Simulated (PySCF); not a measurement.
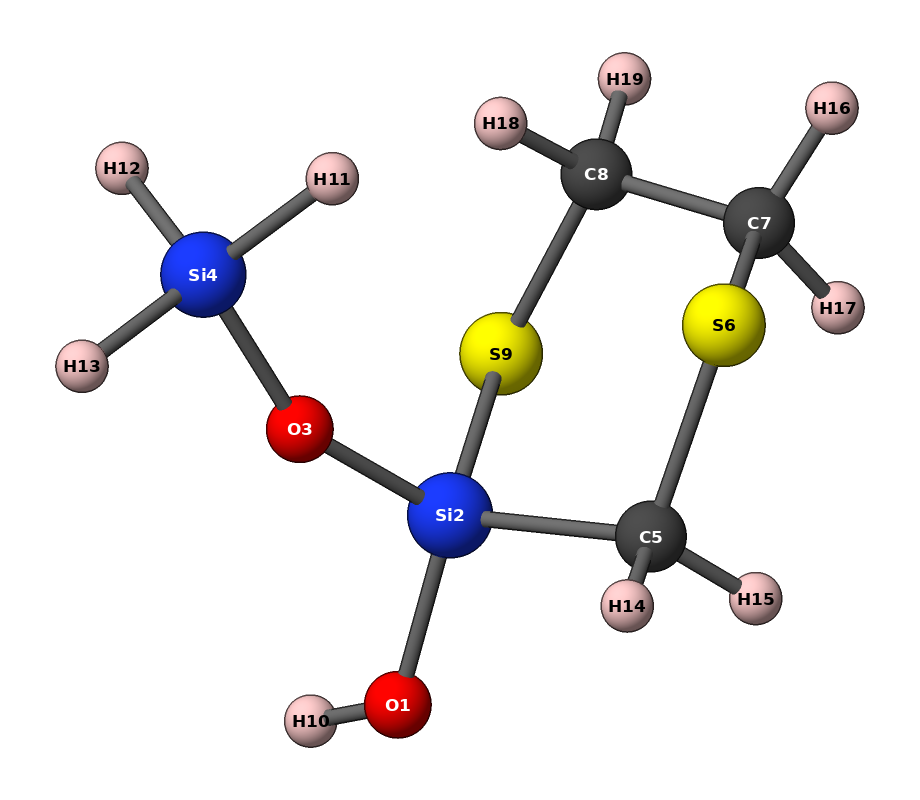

The questions are on Hirshfeld charges. Computed geometry: GFN2-xTB optimisation. No frequency run is at hand to confirm it as a minimum. Level of theory: PBE0/pcSseg-1, gas phase (PySCF 2.14.0).

List the Hirshfeld charges.

| atom | value (e) |
| --- | --- |
| O1 | −0.30 |
| Si2 | 0.44 |
| O3 | −0.31 |
| Si4 | 0.39 |
| C5 | −0.17 |
| S6 | 0.01 |
| C7 | −0.08 |
| C8 | −0.07 |
| S9 | −0.12 |
| H10 | 0.18 |
| H11 | −0.08 |
| H12 | −0.08 |
| H13 | −0.08 |
| H14 | 0.05 |
| H15 | 0.04 |
| H16 | 0.05 |
| H17 | 0.04 |
| H18 | 0.04 |
| H19 | 0.05 |

The geometry is semi-empirical. Around Si such bond lengths and angles can be off by a tenth of an ångström or more and by several degrees, and values that hang on the shape move with them.

Time and hardware: the PBE0/pcSseg-1 NMR shielding run behind this (19 atoms in its input) took 38 s (wall time) on one thread of AMD EPYC 9R45, with a peak memory of 1.1 GiB. The host was shared, so the time is rough.
